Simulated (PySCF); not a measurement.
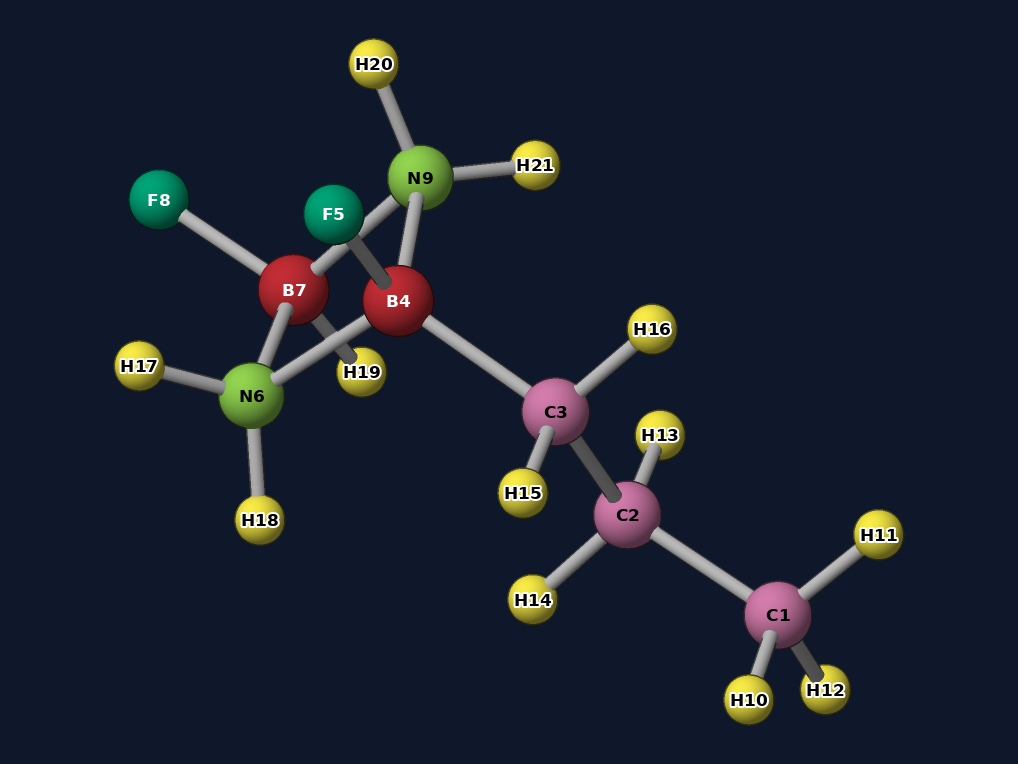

The questions are on isotropic NMR shieldings of the F atoms. The computed structure is the end point of a PBE0-D3(BJ)/def2-SVP optimisation. No frequency run is at hand to confirm it as a minimum. Properties computed with GIAO PBE0/pcSseg-1 NMR shielding, non-relativistic, IEF-PCM dimethylsulfoxide (PySCF 2.14.0).

List the isotropic NMR shieldings of the F atoms.

```csv
atom,σ (ppm)
F5,344.1
F8,365.6
```

Run time: the PBE0/pcSseg-1 NMR shielding run behind this (21 atoms in its input) took 52 s of wall time on one thread (processor not recorded).
